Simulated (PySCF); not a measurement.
# BSiH₆F: geometry relaxation

System: BSiH₆F.
Method: RKS PBE0-D4/def2-TZVP, density fitting (PySCF 2.14.0).

The geometry is a transition state displaced along its imaginary mode. The reaction was set up to form B1–Si6 and F2–H5 and to break B1–F2 and H5–Si6 (atoms counted from 1 in the order of the input); sticks are drawn by distance alone.

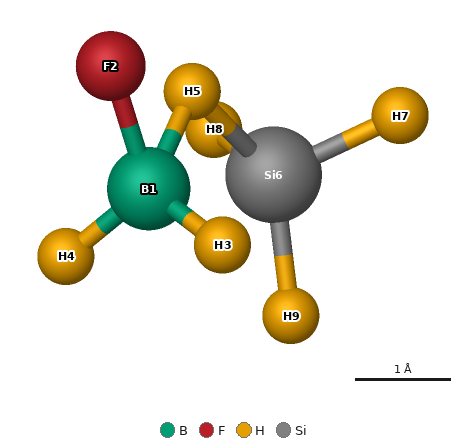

*The starting structure (ball-and-stick view, seen at a tilt; atoms are numbered from 1 in the order of the input).*

Key numbers

```json
{"quantity": "outcome", "value": "converged"}
{"quantity": "total energy", "value": "−11363.4981 eV"}
{"quantity": "largest force (length of the vector) at the end", "value": "0.008 eV/Å"}
{"quantity": "hardware", "value": "4 threads of Arm Neoverse V1, 23 GiB of memory available, shared host"}
{"quantity": "wall time", "value": "1.9 min (CPU time 6.8 min)"}
{"quantity": "peak memory", "value": "1.3 GiB"}
```

The input
```python
import json, numpy as np
from pyscf import gto, scf, dft, mp, cc
EV, BOHR = 27.211386245988, 0.529177210903
mol = gto.M(atom="""
B -0.301072 -0.379688 -1.075028
F -1.455716 -1.177539 -0.922881
H 0.727000 -0.961370 -1.401179
H -0.456328 0.700976 -1.628663
H -0.761800 -0.518367 0.181770
Si 0.365026 0.397190 0.937389
H 0.879490 -0.573175 1.925920
H -0.522743 1.362972 1.616688
H 1.526143 1.148901 0.365983
""", basis="def2-tzvp", charge=0, spin=0, max_memory=7225, verbose=0)
def mean_field(mol, dm=None):
    mf = dft.RKS(mol, xc="pbe0").density_fit()
    mf.conv_tol = 1e-9; mf.grids.level = 4
    mf.kernel(dm0=dm)
    if not mf.converged: mf = mf.newton().run(mf.mo_coeff, mf.mo_occ)
    assert mf.converged
    return mf
def d4(mol):
    from pyscf.dispersion.dftd4 import DFTD4Dispersion
    real = gto.M(atom=[(mol.atom_pure_symbol(i), mol.atom_coord(i)) for i in range(9)], unit='B', charge=mol.charge, spin=None, basis='def2-svp', verbose=0)
    r = DFTD4Dispersion(real, xc="pbe0", atm=True).get_dispersion(grad=True); return r["energy"], r["gradient"]
def energy_and_gradient(mol, dm=None):
    mf = mean_field(mol, dm); e, g = d4(mol)
    return mf, (mf.e_tot + e) * EV, (mf.nuc_grad_method().kernel()[:9] + g) * EV / BOHR
out = {}
# rational-function steps on a BFGS-updated Hessian; the first Hessian (eV/A^2) comes from GFN2-xTB
H = np.load("h0.npy"); x = mol.atom_coords(unit="A").ravel(); dm = old = None; trust = 0.2; steps = []
for it in range(90):
    mol.set_geom_(x.reshape(-1, 3), unit="A"); mf, e, g = energy_and_gradient(mol, dm); g = g.ravel(); dm = mf.make_rdm1()
    print(f"relax step {it + 1}: E = {e:.6f} eV, largest force component {abs(g).max():.4f} eV/A", flush=True); steps.append([e, x.reshape(-1, 3).tolist(), (-g).reshape(-1, 3).tolist()])
    if abs(g).max() < 0.008: out['converged'] = True; break
    if old is not None:
        s, z = x - old[0], g - old[1]
        if s @ z > 1e-8: H = H + np.outer(z, z) / (s @ z) - np.outer(H @ s, H @ s) / (s @ H @ s)
        trust = max(0.03, trust / 2) if e > old[2] + 1e-4 else min(0.35, trust * 1.3)
    w, V = np.linalg.eigh(H); w = np.maximum(abs(w), 0.08); f = V.T @ g; M = np.diag(np.append(w, 0.0)); M[-1, :-1] = M[:-1, -1] = f
    dx = V @ (-f / (w - np.linalg.eigvalsh(M)[0])); big = np.linalg.norm(dx.reshape(-1, 3), axis=1).max(); dx *= min(1, trust / big)
    old = (x, g, e); x = x + dx
out.update(energy=e, forces=steps[-1][2], positions=steps[-1][1], steps=steps)
out['s2'] = mf.spin_square()[0]; out['nelec'] = mol.nelec
print(f"Total energy {out['energy']:.6f} eV, <S^2> {out['s2']:.4f}")
json.dump(out, open("out.json", "w"), default=float)
```

Run as:
```bash
OMP_NUM_THREADS=4 python run.py
```

What the program printed
```
relax step 1: E = -11362.233870 eV, largest force component 1.6653 eV/A
relax step 2: E = -11362.875417 eV, largest force component 1.9955 eV/A
relax step 3: E = -11363.235124 eV, largest force component 0.6926 eV/A
relax step 4: E = -11363.373747 eV, largest force component 0.7764 eV/A
relax step 5: E = -11363.366544 eV, largest force component 0.7818 eV/A
relax step 6: E = -11363.411829 eV, largest force component 0.7269 eV/A
relax step 7: E = -11363.385433 eV, largest force component 1.0810 eV/A
relax step 8: E = -11363.453056 eV, largest force component 0.3055 eV/A
relax step 9: E = -11363.463806 eV, largest force component 0.6635 eV/A
relax step 10: E = -11363.476652 eV, largest force component 0.2961 eV/A
relax step 11: E = -11363.484840 eV, largest force component 0.2885 eV/A
relax step 12: E = -11363.484551 eV, largest force component 0.5951 eV/A
relax step 13: E = -11363.488152 eV, largest force component 0.6426 eV/A
relax step 14: E = -11363.493955 eV, largest force component 0.2549 eV/A
relax step 15: E = -11363.497507 eV, largest force component 0.0464 eV/A
relax step 16: E = -11363.497884 eV, largest force component 0.0224 eV/A
relax step 17: E = -11363.498061 eV, largest force component 0.0211 eV/A
relax step 18: E = -11363.498088 eV, largest force component 0.0072 eV/A
```

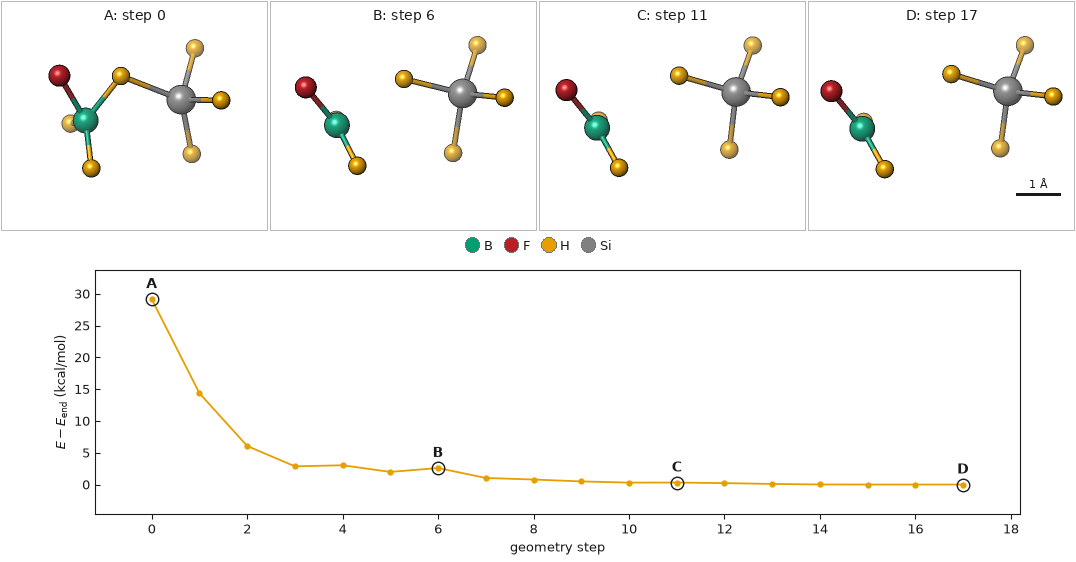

*Frames of the relaxation (ball-and-stick view, seen at a tilt) above the curves, on which the letters mark them (the first geometry is step 0 here and step 1 in the log).*

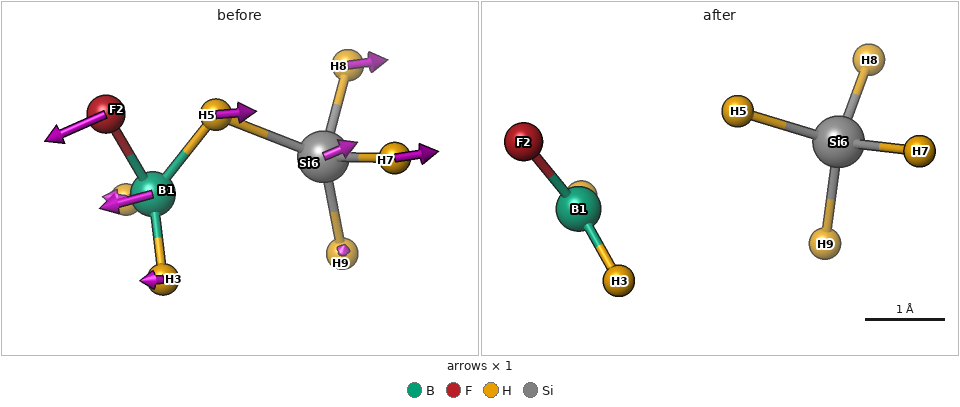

*Before (left) and after (right) the relaxation, at one scale (ball-and-stick view, seen at a tilt). The pink arrows give the displacements, at true length.*

F2 moves most after the best rigid fit: 0.87 Å. By element the largest moves are F 0.87 Å, B 0.72 Å, H 0.59 Å, Si 0.49 Å. Among the contacts that change: B1–H5 1.346 → 2.394 Å, H5–Si6 1.637 → 1.490 Å, B1–F2 1.412 → 1.319 Å, B1–H3 1.225 → 1.198 Å. Bonds break: B1–H5 (1.35 → 2.39 Å). Among the angles that change: H5–Si6–H9 129.7° → 109.1°, H3–B1–H4 113.9° → 124.0°, H5–Si6–H8 99.5° → 108.7°. Over 17 geometry steps the energy falls by 29.2 kcal/mol. The largest force component goes from 1.7 to 0.0072 eV/Å. (Atoms are counted from 1 in the order of the input.)

```
Total energy -11363.498088 eV, <S^2> 0.0000
```

Trajectory as extended XYZ (Å, eV, eV/Å), 18 frames, from step=1 to step=18
```
9
Properties=species:S:1:pos:R:3:forces:R:3 step=1 energy=-11362.23387
B    -0.3011   -0.3797   -1.0750    0.1159  -0.0667  -1.0292
F    -1.4557   -1.1775   -0.9229   -1.1592  -1.0744  -1.6653
H     0.7270   -0.9614   -1.4012   -0.3153   0.1442   0.4866
H    -0.4563    0.7010   -1.6287   -0.0327  -0.2275   0.5031
H    -0.7618   -0.5184    0.1818    1.6593   1.3432   1.3680
Si    0.3650    0.3972    0.9374    0.1909   0.2471   0.5104
H     0.8795   -0.5732    1.9259    0.0120  -0.1256   0.0445
H    -0.5227    1.3630    1.6167   -0.1102   0.0679   0.0376
H     1.5261    1.1489    0.3660   -0.3613  -0.3081  -0.2553
9
Properties=species:S:1:pos:R:3:forces:R:3 step=2 energy=-11362.87542
B    -0.3710   -0.4469   -1.2012    1.4851   0.9959  -0.4584
F    -1.4470   -1.1869   -1.0237   -1.9955  -1.6037  -1.2231
H     0.7175   -0.9734   -1.3922   -0.3737  -0.0028   0.2131
H    -0.4721    0.6975   -1.6218   -0.1554  -0.2952   0.2290
H    -0.6186   -0.4076    0.2667    0.5087   0.3633   0.2679
Si    0.3500    0.4019    1.0245    0.9148   0.7416   0.5177
H     0.8986   -0.5870    1.9651    0.0701  -0.0576   0.2714
H    -0.5339    1.3954    1.6514   -0.0695   0.1519   0.2561
H     1.4765    1.1069    0.3312   -0.3846  -0.2936  -0.0735
9
Properties=species:S:1:pos:R:3:forces:R:3 step=3 energy=-11363.23512
B    -0.4114   -0.4798   -1.2435   -0.0305  -0.0123   0.1534
F    -1.5224   -1.2731   -1.2571    0.4148   0.2309  -0.4584
H     0.6950   -0.9726   -1.3052   -0.2658  -0.1773  -0.1642
H    -0.4922    0.6926   -1.5419   -0.2330  -0.2106  -0.1546
H    -0.5492   -0.3747    0.2447    0.4935   0.4504   0.6303
Si    0.4184    0.4670    1.1068   -0.4743  -0.4867  -0.6926
H     0.9137   -0.5837    2.0114    0.1694   0.1029   0.2835
H    -0.5337    1.4196    1.6984    0.0931   0.1981   0.2707
H     1.4816    1.1045    0.2867   -0.1659  -0.0957   0.1322
9
Properties=species:S:1:pos:R:3:forces:R:3 step=4 energy=-11363.37375
B    -0.4393   -0.5102   -1.3267    0.2537   0.1611  -0.3904
F    -1.5109   -1.2821   -1.3678   -0.6170  -0.4373  -0.0541
H     0.6260   -1.0414   -1.3799    0.2632  -0.0903   0.0839
H    -0.5726    0.6412   -1.6115   -0.0129   0.2432   0.0409
H    -0.5245   -0.3443    0.3508   -0.4388  -0.3342  -0.0784
Si    0.3994    0.4562    1.1562    0.7764   0.5831   0.0505
H     1.0183   -0.4549    2.1517    0.0158   0.0298  -0.0583
H    -0.3978    1.5060    1.8413    0.0475  -0.0228  -0.0669
H     1.4049    1.0282    0.1869   -0.2870  -0.1328   0.4736
9
Properties=species:S:1:pos:R:3:forces:R:3 step=5 energy=-11363.36654
B    -0.4007   -0.4898   -1.3578    0.0094  -0.1321  -0.7818
F    -1.4480   -1.2856   -1.6563    0.4933   0.4120   0.3735
H     0.7101   -0.9952   -1.3197   -0.4316   0.0935   0.1171
H    -0.5167    0.7088   -1.5551   -0.0745  -0.3937   0.1893
H    -0.6694   -0.4466    0.4222    0.3275   0.2668   0.1171
Si    0.3483    0.4226    1.1670   -0.2876  -0.1509   0.4686
H     1.0327   -0.4546    2.1600   -0.1832   0.0301  -0.0656
H    -0.4056    1.5171    1.8417   -0.0321  -0.1885  -0.0267
H     1.3578    1.0206    0.3024    0.1790   0.0627  -0.3902
9
Properties=species:S:1:pos:R:3:forces:R:3 step=6 energy=-11363.41183
B    -0.4259   -0.5201   -1.4412    0.5841   0.3669  -0.1390
F    -1.4883   -1.2955   -1.5254   -0.4407  -0.3320  -0.0720
H     0.6649   -1.0483   -1.4078   -0.2109   0.1252  -0.0450
H    -0.5700    0.6650   -1.6442    0.0557  -0.2044   0.0054
H    -0.5355   -0.3608    0.3494    0.0235   0.0426   0.1886
Si    0.3884    0.4554    1.2018   -0.6626  -0.3703   0.7231
H     1.0002   -0.4534    2.2000   -0.0213  -0.0435   0.0067
H    -0.4207    1.4937    1.8816   -0.0553  -0.0029   0.0042
H     1.3975    1.0607    0.3934    0.7269   0.4179  -0.6712
9
Properties=species:S:1:pos:R:3:forces:R:3 step=7 energy=-11363.38543
B    -0.4595   -0.5395   -1.4316   -0.2193  -0.0369   0.0976
F    -1.5342   -1.3116   -1.4112   -0.2974  -0.2316  -0.1374
H     0.5965   -1.0734   -1.4138    0.3923  -0.1157  -0.0734
H    -0.6218    0.6190   -1.6358    0.0385   0.2930  -0.1262
H    -0.5323   -0.3482    0.4250    0.0224   0.0437   0.2305
Si    0.4278    0.4834    1.2218    0.5727   0.2318  -1.0810
H     1.0672   -0.4194    2.1998    0.1123   0.0174   0.0791
H    -0.3647    1.5390    1.8826    0.0358   0.1237   0.0648
H     1.4301    1.0455    0.1740   -0.6558  -0.3256   0.9455
9
Properties=species:S:1:pos:R:3:forces:R:3 step=8 energy=-11363.45306
B    -0.4515   -0.5383   -1.4617   -0.1606  -0.0893   0.0208
F    -1.5266   -1.3171   -1.4692   -0.0742  -0.0633  -0.0953
H     0.6170   -1.0682   -1.4325    0.1597  -0.0337  -0.0575
H    -0.6097    0.6292   -1.6574    0.0273   0.1233  -0.0768
H    -0.5268   -0.3487    0.4130   -0.0866  -0.0565   0.0829
Si    0.4121    0.4725    1.2235    0.3055   0.1886  -0.1766
H     1.0508   -0.4254    2.2142    0.0219   0.0131   0.0177
H    -0.3798    1.5289    1.8954    0.0133   0.0238   0.0172
H     1.4251    1.0608    0.2867   -0.2046  -0.1063   0.2679
9
Properties=species:S:1:pos:R:3:forces:R:3 step=9 energy=-11363.46381
B    -0.4731   -0.5619   -1.5021    0.6635   0.4829  -0.0639
F    -1.5266   -1.3357   -1.5422   -0.6355  -0.4725  -0.0504
H     0.6130   -1.0818   -1.4541   -0.0853   0.0634  -0.0335
H    -0.6300    0.6205   -1.6768    0.0403  -0.1080  -0.0078
H    -0.5474   -0.3673    0.4606    0.1784   0.1696   0.2198
Si    0.4246    0.4837    1.2411   -0.2005  -0.1577   0.1119
H     1.0904   -0.3885    2.2439   -0.0348   0.0253  -0.0416
H    -0.3439    1.5566    1.9222    0.0026  -0.0364  -0.0227
H     1.4201    1.0672    0.3250    0.0725   0.0333  -0.1107
9
Properties=species:S:1:pos:R:3:forces:R:3 step=10 energy=-11363.47665
B    -0.4528   -0.5549   -1.5579   -0.0249  -0.0132  -0.0360
F    -1.5167   -1.3465   -1.5961    0.1050   0.0850  -0.0221
H     0.6336   -1.0657   -1.4994   -0.0732   0.0102  -0.0337
H    -0.6144    0.6270   -1.7145   -0.0134  -0.1019  -0.0183
H    -0.5174   -0.3513    0.4622   -0.0733  -0.0458   0.0765
Si    0.4094    0.4750    1.2836   -0.1320  -0.0525   0.2961
H     1.0651   -0.3956    2.2900   -0.0192  -0.0284  -0.0194
H    -0.3682    1.5375    1.9663   -0.0351  -0.0116  -0.0184
H     1.4063    1.0662    0.3930    0.2672   0.1583  -0.2237
9
Properties=species:S:1:pos:R:3:forces:R:3 step=11 energy=-11363.48484
B    -0.4677   -0.5763   -1.5695   -0.1462  -0.2885   0.0271
F    -1.5373   -1.3610   -1.5754    0.1058   0.0632  -0.0289
H     0.6081   -1.0984   -1.5054    0.0279   0.0069  -0.0349
H    -0.6360    0.5900   -1.7370    0.0044   0.1951  -0.0526
H    -0.5170   -0.3441    0.5101   -0.0503  -0.0391  -0.0035
Si    0.4305    0.4967    1.2889   -0.0204   0.0277   0.1786
H     1.0959   -0.3678    2.2941   -0.0067   0.0053   0.0053
H    -0.3445    1.5708    1.9572    0.0016  -0.0118   0.0085
H     1.4294    1.0829    0.3765    0.0857   0.0414  -0.0994
9
Properties=species:S:1:pos:R:3:forces:R:3 step=12 energy=-11363.48455
B    -0.4964   -0.5731   -1.6356   -0.3779   0.5951   0.0510
F    -1.5450   -1.3723   -1.6244   -0.0920  -0.0675  -0.0468
H     0.5771   -1.0653   -1.6016    0.3777  -0.1486  -0.0332
H    -0.6958    0.6220   -1.7389    0.0807  -0.3816  -0.0266
H    -0.5009   -0.3557    0.5784   -0.0459  -0.0366  -0.0141
Si    0.4581    0.4864    1.3398    0.2468   0.0819  -0.1163
H     1.1652   -0.3840    2.3131   -0.0180   0.0376   0.0058
H    -0.3032    1.5485    2.0397    0.0092   0.0109   0.0160
H     1.4428    1.0888    0.3863   -0.1787  -0.0903   0.1637
9
Properties=species:S:1:pos:R:3:forces:R:3 step=13 energy=-11363.48815
B    -0.4708   -0.6129   -1.6847    0.6426  -0.0553   0.1592
F    -1.5213   -1.3984   -1.6909   -0.2513  -0.1905  -0.0421
H     0.6278   -1.1206   -1.5757   -0.3393   0.1196  -0.0858
H    -0.6352    0.5605   -1.8250   -0.0466   0.1184  -0.0607
H    -0.5092   -0.3380    0.6064   -0.0257  -0.0138   0.0590
Si    0.4324    0.5187    1.3797    0.1943   0.1413  -0.2400
H     1.1157   -0.3098    2.4023    0.0051  -0.0106  -0.0085
H    -0.3328    1.6080    2.0346   -0.0029  -0.0053  -0.0043
H     1.4292    1.0941    0.4174   -0.1740  -0.1032   0.2234
9
Properties=species:S:1:pos:R:3:forces:R:3 step=14 energy=-11363.49395
B    -0.4780   -0.5990   -1.6660   -0.0775  -0.2549  -0.0457
F    -1.5329   -1.3962   -1.6721    0.0509   0.0468   0.0165
H     0.6031   -1.1057   -1.6015    0.0564  -0.0121   0.0185
H    -0.6601    0.5666   -1.8144   -0.0268   0.2170  -0.0055
H    -0.5045   -0.3448    0.6050    0.0803   0.0691   0.0401
Si    0.4554    0.5176    1.3632   -0.2047  -0.1213   0.1075
H     1.1371   -0.3229    2.3758    0.0218  -0.0210   0.0099
H    -0.3122    1.5924    2.0367   -0.0107   0.0181  -0.0032
H     1.4409    1.1002    0.4371    0.1123   0.0591  -0.1379
9
Properties=species:S:1:pos:R:3:forces:R:3 step=15 energy=-11363.49751
B    -0.4785   -0.5988   -1.6899   -0.0406   0.0464   0.0155
F    -1.5280   -1.3987   -1.6898    0.0011  -0.0057  -0.0100
H     0.6078   -1.0963   -1.6239    0.0299  -0.0134  -0.0118
H    -0.6701    0.5785   -1.8167    0.0114  -0.0277  -0.0097
H    -0.4941   -0.3448    0.6224   -0.0147  -0.0106  -0.0003
Si    0.4557    0.5132    1.3827    0.0325   0.0174   0.0109
H     1.1525   -0.3278    2.3873   -0.0073   0.0077  -0.0006
H    -0.3104    1.5904    2.0561   -0.0008  -0.0054   0.0042
H     1.4400    1.1017    0.4416   -0.0097  -0.0076   0.0018
9
Properties=species:S:1:pos:R:3:forces:R:3 step=16 energy=-11363.49788
B    -0.4748   -0.6011   -1.7029    0.0224   0.0098   0.0107
F    -1.5219   -1.4030   -1.7054   -0.0196  -0.0112  -0.0051
H     0.6132   -1.0977   -1.6335    0.0023  -0.0002  -0.0079
H    -0.6661    0.5748   -1.8297   -0.0019   0.0024  -0.0068
H    -0.4917   -0.3427    0.6351    0.0018   0.0017   0.0103
Si    0.4588    0.5185    1.3935    0.0124   0.0041  -0.0122
H     1.1555   -0.3171    2.4021    0.0008  -0.0002  -0.0017
H    -0.3078    1.5957    2.0657   -0.0021   0.0036   0.0004
H     1.4419    1.1046    0.4485   -0.0142  -0.0088   0.0124
9
Properties=species:S:1:pos:R:3:forces:R:3 step=17 energy=-11363.49806
B    -0.4696   -0.6016   -1.7175    0.0211   0.0001   0.0020
F    -1.5159   -1.4044   -1.7225   -0.0085  -0.0098   0.0006
H     0.6194   -1.0965   -1.6467   -0.0086   0.0014  -0.0029
H    -0.6633    0.5739   -1.8420    0.0000   0.0105  -0.0019
H    -0.4864   -0.3409    0.6505    0.0003   0.0023   0.0062
Si    0.4634    0.5235    1.4056   -0.0016   0.0006  -0.0020
H     1.1626   -0.3083    2.4156    0.0008   0.0000   0.0002
H    -0.3028    1.6027    2.0761    0.0005  -0.0024  -0.0024
H     1.4446    1.1078    0.4591   -0.0023  -0.0015   0.0005
9
Properties=species:S:1:pos:R:3:forces:R:3 step=18 energy=-11363.49809
B    -0.4662   -0.5997   -1.7225    0.0048  -0.0049  -0.0026
F    -1.5103   -1.4060   -1.7282    0.0011   0.0072   0.0019
H     0.6234   -1.0928   -1.6528   -0.0005   0.0030  -0.0003
H    -0.6625    0.5760   -1.8450   -0.0014  -0.0026   0.0013
H    -0.4835   -0.3401    0.6577    0.0006  -0.0013   0.0018
Si    0.4667    0.5259    1.4101    0.0010  -0.0033   0.0014
H     1.1689   -0.3036    2.4203   -0.0017   0.0027  -0.0039
H    -0.3003    1.6043    2.0802   -0.0006   0.0024   0.0011
H     1.4457    1.1110    0.4617   -0.0017  -0.0018  -0.0003
```
